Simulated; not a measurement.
Consider RuSe2 (1T sheet).

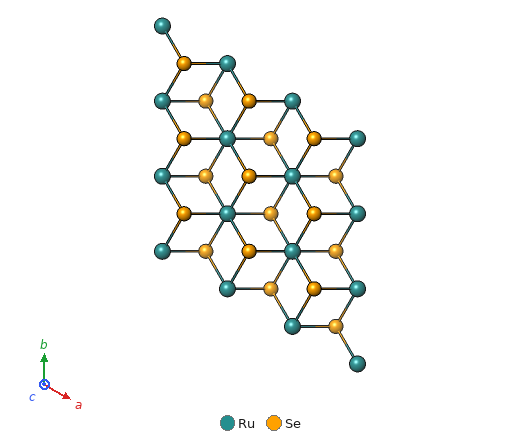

The structure (ruthenium teal, selenium orange). 3×3×1 cells are drawn. Some periodic images of atoms are drawn too.

The cell holds 3 atoms: 1 Ru and 2 Se. Its edges and angles: a = 3.488 Å, b = 3.488 Å, c = 29.947 Å, α = 90.0°, β = 90.0°, γ = 120.0°. Vacuum lies along c.

```
Ru Se
1.0
     0.00000    2.46624    2.46624
     2.46624   -2.46624    0.00000
    17.28985   17.28985  -17.28985
Ru Se
1 2
Direct
  0.00000 0.00000 0.31845
  0.33333 0.66667 0.36520
  0.66667 0.33333 0.27171
```

The structure was relaxed with LDA. The structure was generated from a model, not taken from a measurement. The runs that relaxed it are not among those shown. The program's search for lower electronic states was switched off, so nothing shows that the state found is the lowest. PAW set soft_2, made with PBE.

A constrained-RPA run (non-magnetic LDA; Ru t2g + anion p, bands v8 to c1, 6×6×1 mesh, medium accuracy) builds 9 functions on bands 6.6 eV wide, with 16.0 electrons in the window. The bare on-site interaction is 14.9 eV and the bare J 0.59 eV.

What U and J survive the screening?

On the Ru t2g shell, U = 3.77 eV (25 % of the bare value), U′ = 2.90 eV, J = 0.42 eV.

The parent state is non-magnetic and the interaction static (zero frequency); U depends on the window and the orbitals, so it belongs to this model alone. A window that holds the anion p bands defines a model with explicit ligands; its U belongs to that model and is not the U of DFT+U.

Measured cost: 9.3 min on 4 threads of Arm Neoverse V1, shared host (SCF and constrained RPA, LDA, RuSe2, 3 atoms, k-mesh 12×12×1, cutoff 420 eV, screening k-mesh 6×6×1).

[Paths, hosts, dates, memory and timing lines, banners, echoed tables and standing remarks are left out of the program output.]

[Logs are printed without paths, hosts, clocks, repeated set-up lines and the standing remarks that a program may print on its own settings, such as how far it seeks lower states.]

[Runs of the session that timed out or met a known fault of the program may be left out.]

[Hosts, paths, dates, database ids (printed as entryN), source tags and the programs' standing remarks are cut or masked in the printed files.]
